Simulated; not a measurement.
# H4PSi: the cost of one run

Computed with the Python package of the program. Level of theory: PBE0/def2-SVP.

## Step 1: The structure

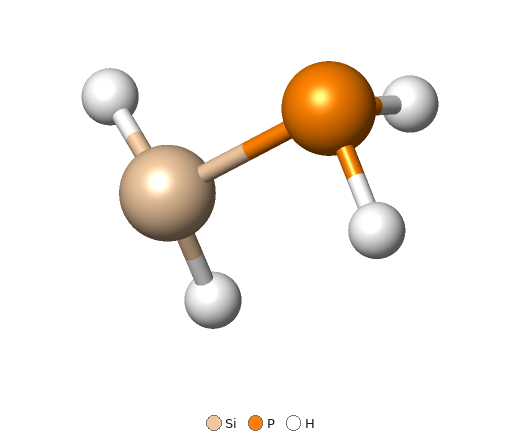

The starting structure, viewed from a chosen angle; silicon light orange, phosphorus orange, hydrogen white.

The script holds or builds the structure itself.

## Step 2: The script

File relaxed_scan_h4psi.py:

```python
"""One bond of H4PSi held at set lengths while the rest relaxes."""

import warnings

import dft
import numpy as np

warnings.simplefilter("ignore", dft.DeckWarning)

geometry_ang = [
    ("Si", [-1.0091, -0.1416, 0.38]),
    ("P", [1.1517, 0.2463, 0.6131]),
    ("H", [-1.7347, 1.137, 0.3492]),
    ("H", [-1.2421, -0.8671, -0.8776]),
    ("H", [1.529, -1.1162, 0.2791]),
    ("H", [1.3053, 0.7415, -0.7439]),
]
system = dft.Crystal.molecule()
for symbol, xyz in geometry_ang:
    system = system.atom(symbol, xyz)

calculation = (
    system.calculation()
    .basis(gaussian="def2-SVP")  # atom-centred Gaussian functions
    .functional("PBE0")
    .spin("collinear", total=1)
)
symbols = [site.symbol for site in system.cartesian_sites]
pairs = [(0, 1), (0, 2), (0, 3), (1, 4), (1, 5)]
print("held (A)   E (eV)        ", "  ".join(f"{symbols[i]}{i}-{symbols[j]}{j}" for i, j in pairs))
for length in [1.34, 1.45, 1.57, 1.74, 1.96]:
    data = calculation.relax(constraints=[dft.DistanceConstraint((1, 5), at=length)], force_tolerance=0.02, max_steps=60).run(threads=1, backend="cpu").report
    xyz = np.array(data["positions_ang"])
    print(f"{length:6.2f} {data['free_energy_ev']:14.5f}  ", "  ".join(f"{np.linalg.norm(xyz[i] - xyz[j]):.3f}" for i, j in pairs))
```

## Step 3: The calls as engine input

The engine receives this input (first run):

```yaml
crystal:
  periodic: [false, false, false]
  atoms:
    - { symbol: Si, position_ang: [-1.0091, -0.1416, 0.38] }
    - { symbol: P, position_ang: [1.1517, 0.2463, 0.6131] }
    - { symbol: H, position_ang: [-1.7347, 1.137, 0.3492] }
    - { symbol: H, position_ang: [-1.2421, -0.8671, -0.8776] }
    - { symbol: H, position_ang: [1.529, -1.1162, 0.2791] }
    - { symbol: H, position_ang: [1.3053, 0.7415, -0.7439] }
basis:
  gaussian:
    orbitals: def2-SVP
hamiltonian:
  xc: pbe0
magnetization:
  spin_polarized: true
  initial_magnetization: 1.0
relax:
  f_tol: 0.02
  max_steps: 60
  constraints:
    - { distance: [1, 5], at: 1.34 }
```

## Step 4: The run

Command:

```
> python relaxed_scan_h4psi.py
```

**Question.** How long does this script take on 1 thread of Arm Neoverse V2, shared host, and how much memory does it need?

About 81 s, with a peak of 0.21 GiB.
